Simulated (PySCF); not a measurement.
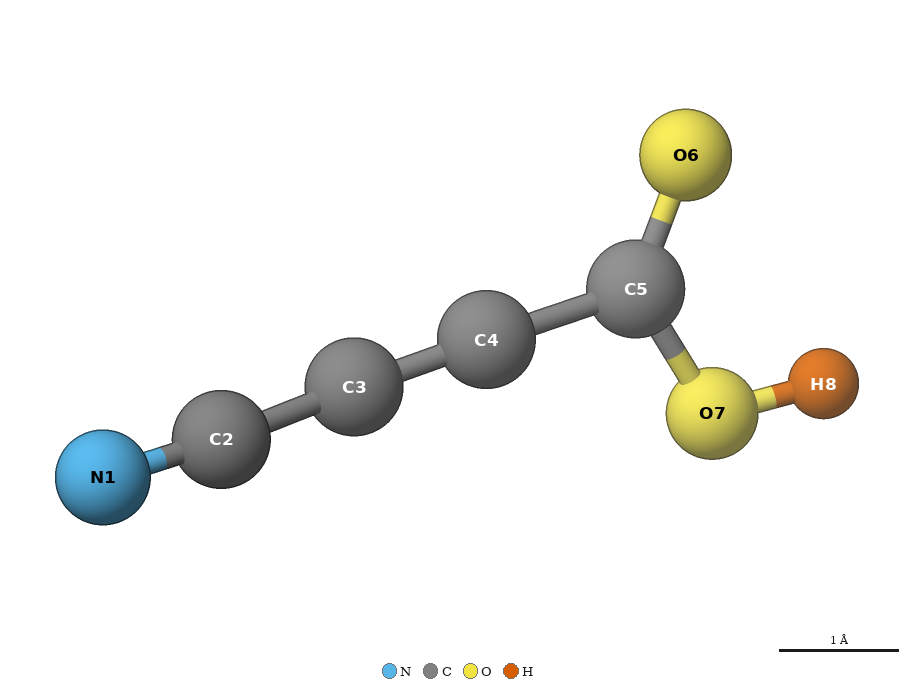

Numbered structure. Geometry: a frame of a GFN2-xTB molecular-dynamics simulation, not a minimum.

Which atoms are bonded, and how long are the bonds?

```tsv
bond	length (Å)	order
N1–C2	1.135	triple
C2–C3	1.352	single
C3–C4	1.214	triple
C4–C5	1.426	single
C5–O6	1.203	double
C5–O7	1.319	single
O7–H8	0.989	single
```

The PBE0/pcSseg-1 NMR shielding run behind this (8 atoms in its input) took 19 s of wall time on one thread (processor not recorded).
